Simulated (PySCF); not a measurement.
```yaml
atoms:
  - { symbol: Si, position_ang: [-2.8034, 0.6195, 0.8326] }
  - { symbol: C, position_ang: [-1.8758, -1.0013, 0.4633] }
  - { symbol: O, position_ang: [-0.5103, -0.7400, 0.1963] }
  - { symbol: Si, position_ang: [0.1826, -0.2105, -1.1527] }
  - { symbol: O, position_ang: [1.7570, -0.0995, -0.7918] }
  - { symbol: Si, position_ang: [2.9711, 0.2620, 0.1984] }
  - { symbol: Cl, position_ang: [2.7627, 2.1456, 0.8415] }
  - { symbol: H, position_ang: [-3.0399, 1.4009, -0.3771] }
  - { symbol: H, position_ang: [-2.1778, 1.3735, 1.9100] }
  - { symbol: H, position_ang: [-1.8940, -1.6830, 1.3182] }
  - { symbol: H, position_ang: [-2.3190, -1.5281, -0.3875] }
  - { symbol: H, position_ang: [0.1255, -1.1879, -2.2324] }
  - { symbol: H, position_ang: [-0.2776, 1.1207, -1.5423] }
  - { symbol: H, position_ang: [2.9485, -0.6214, 1.3546] }
  - { symbol: H, position_ang: [4.1458, 0.1575, -0.6530] }
```

Geometry: GFN2-xTB.

Method: PySCF, UKS B3LYP, pcH-1 on C Cl H O Si, non-relativistic, mean-field spin-orbit, GIAO.

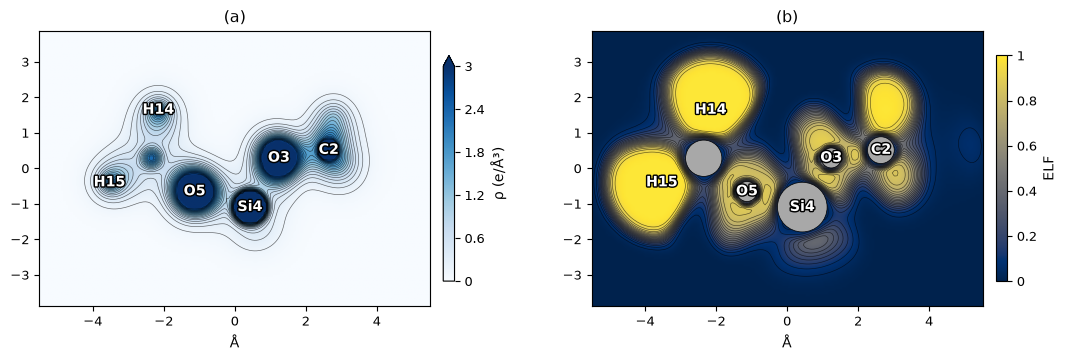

CH8ClO2Si3 (SMILES [SiH2]CO[SiH2]O[SiH2]Cl) (doublet). (a) electron density; (b) electron localisation function on the plane of atoms O3, Si4 and O5. Grey discs cover the atomic cores in the ELF map.

Question: Describe what can be read from this map.

Answer: The plane passes through C, O, Si and H nuclei. C–O (1.42 Å): the density is about 2 e/Å³ at the midpoint, with its minimum of 1.7 e/Å³ about 0.5 Å from C; the ELF peaks at about 0.90 between the atoms, as expected for a shared but strongly polarised pair. Si–O (1.61 Å): ρ is about 1.2 e/Å³ halfway; the ELF peaks at about 0.85 between the atoms (a polar covalent bond). The ELF also peaks beside O5 and O3, away from the bonds: non-bonding electrons, paired or unpaired.

Time and hardware: the PySCF run behind this (15 atoms in its input) took 2.2 min of wall time on one thread of Arm Neoverse V1, with a peak memory of 1 GiB. The host was shared with other jobs, which can slow a run.
